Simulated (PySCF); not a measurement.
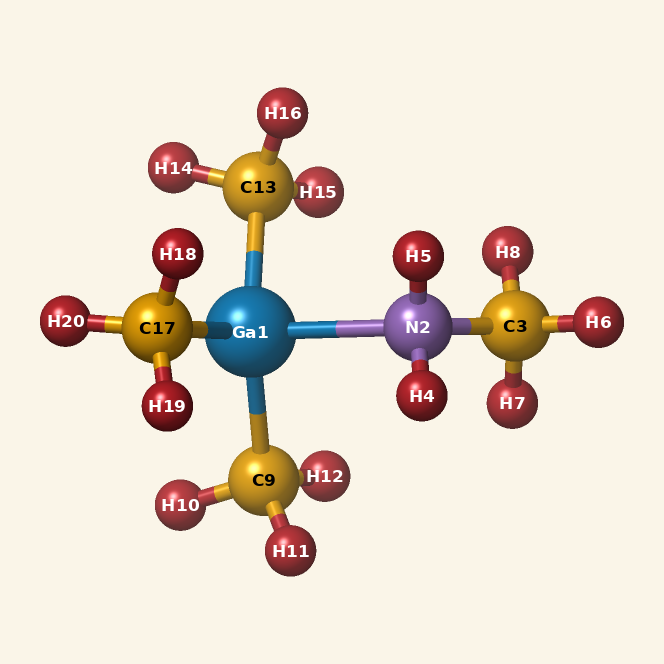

The computed structure is the end point of a PBE0-D3(BJ)/def2-SVP optimisation. No frequency run is at hand to confirm it as a minimum. Properties computed with delta-SCF UKS SCAN, pcX-2 on the ionised atom (unc-x2c-TZVPall on a metal), pcseg-1 elsewhere, spin-free X2C (PySCF 2.14.0).

Give the core-electron binding energies (to vacuum) of N2 1s, C3 1s, C9 1s.

| atom | level | binding energy (eV) |
| --- | --- | --- |
| N2 | 1s | 406.5 |
| C3 | 1s | 292.3 |
| C9 | 1s | 288.9 |

The PySCF run behind this (20 atoms in its input) took 43 s of wall time on one thread of Arm Neoverse V1, with a peak memory of 0.7 GiB. The host was shared with other jobs.
